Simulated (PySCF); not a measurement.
## Electronic structure of C$_{3}$H$_{12}$N$_{2}$OSi (SMILES CCCO[SiH](N)N) in real space

```
atom    x (Å)    y (Å)    z (Å)
   C   2.6335   0.5208   0.1226
   C   2.0300  -0.8637  -0.0754
   C   0.6489  -0.7786  -0.7210
   O  -0.2356  -0.1326   0.1415
  Si  -1.6626   0.5433  -0.2180
   N  -2.7925  -0.6942  -0.6658
   N  -2.0782   1.3445   1.2443
   H   2.7912   1.0079  -0.8372
   H   1.9554   1.1317   0.7124
   H   3.5877   0.4533   0.6393
   H   2.6763  -1.4749  -0.7087
   H   1.9260  -1.3583   0.8916
   H   0.2730  -1.7884  -0.9363
   H   0.7164  -0.2346  -1.6721
   H  -1.5089   1.5810  -1.2475
   H  -3.7590  -0.4398  -0.7841
   H  -2.5317  -1.3501  -1.3847
   H  -1.6278   1.0249   2.0855
   H  -3.0520   1.5171   1.4212
```

Geometry: GFN2-xTB.

The calculation used PySCF 2.14.0, PBE0/pcSseg-1, SCF density, gas phase, non-relativistic.

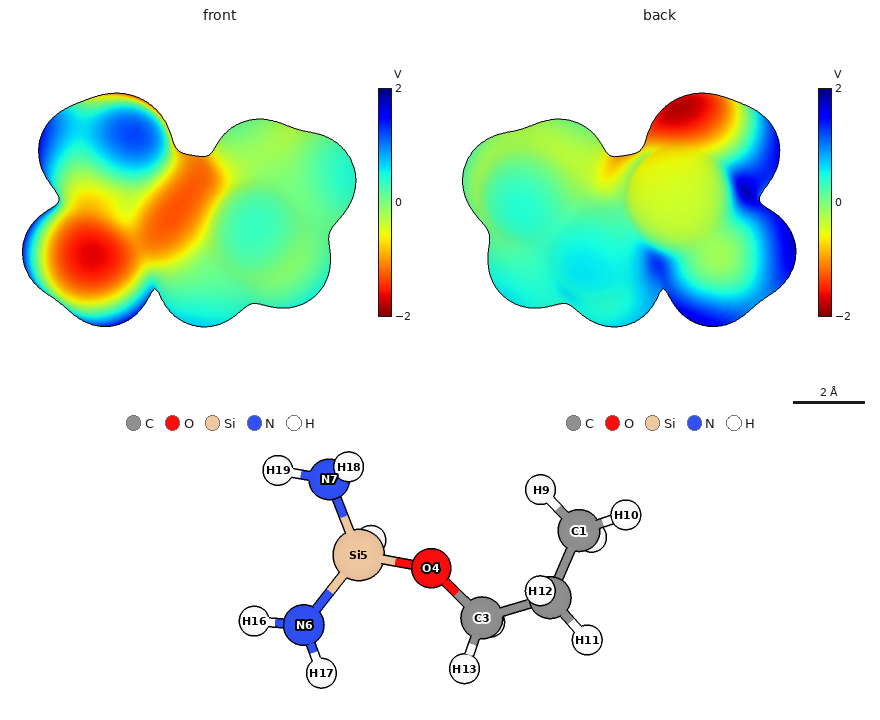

Figure 1. The electrostatic potential painted on the density surface at 0.002 e/bohr³, seen from the front and from behind; the colour scale runs from red (negative) to blue (positive). The bare structure is drawn below in the same view.

**Describe the electrostatic potential map.**

The most negative region (about −1.8 V, or −42 kcal/mol for a unit charge) lies over N7, the most positive (about +1.6 V, or +37 kcal/mol for a unit charge) over Si5, H16 and H17. N7 is a likely acceptor of a hydrogen bond.

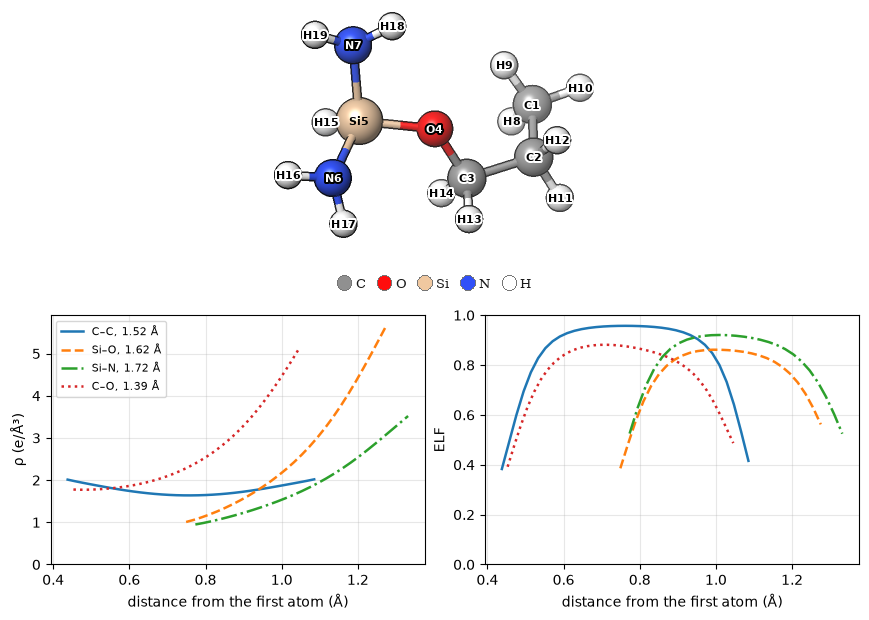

Figure 2. Total electron density and ELF along straight lines between neighbouring atoms. The curves leave out the atomic cores. The structure is drawn too.

**Compare the contacts.**

C–C (1.52 Å): ρ at the midpoint is about 1.6 e/Å³; the ELF peaks at about 0.95 between the atoms, as expected for a shared electron pair.
Si–O (1.62 Å): ρ is about 1.2 e/Å³ halfway; the ELF peaks at about 0.85 between the atoms: a short, strongly polar bond.
Si–N (1.72 Å): the density is about 1.1 e/Å³ at the midpoint; the ELF peaks at about 0.90 between the atoms (a shared but strongly polarised pair).
C–O (1.39 Å): the density is about 2.1 e/Å³ at the midpoint, with its minimum of 1.8 e/Å³ about 0.5 Å from C; the ELF peaks at about 0.90 between the atoms; a shared but strongly polarised pair.

Run time: the PBE0/pcSseg-1 NMR shielding run behind this (19 atoms in its input) took 36 s of wall time on one thread of Arm Neoverse V1, with a peak memory of 0.88 GiB. The host was shared with other jobs.
